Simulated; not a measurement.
```sh
dft run in.yaml --threads 8 --pin off --events-out ev --progress --plain --max-ram 19148MiB
```

```yaml
crystal:
  periodic: [false, false, false]
  atoms:
    - {symbol: H, position_ang: [1.659840, 1.248257, -2.762413]}
    - {symbol: N, position_ang: [1.082477, 0.807020, -2.057228]}
    - {symbol: H, position_ang: [1.051796, -0.181566, -2.274191]}
    - {symbol: H, position_ang: [0.143128, 1.166367, -2.174748]}
basis:
  gaussian: {orbitals: def2-TZVP}
hamiltonian: {xc: pbe0, dispersion: d4}
phonons: {temperatures: {t_min: 298.15, t_max: 900, t_step: 200}}
```

What structure does this define?

The molecule is NH₃. The point group is C3v. Coordination: 1 N trigonal pyramidal.

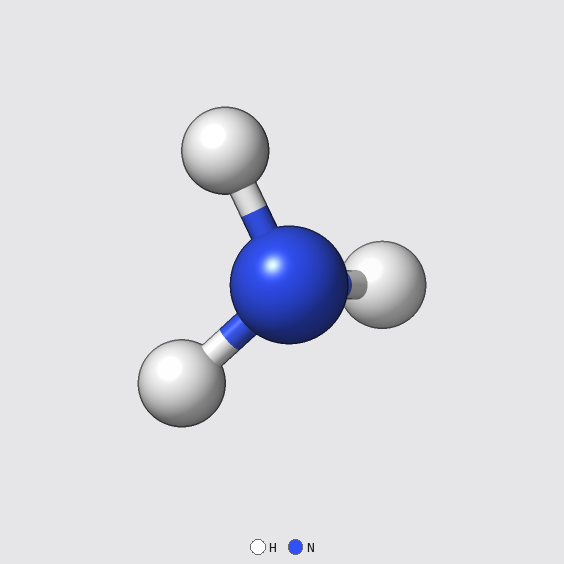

The PBE0-D4/def2-TZVP vibrational analysis behind this (4 atoms in its input) took 5.5 s (wall time) on 8 threads of AMD EPYC. The host was shared, and the program was a development build.
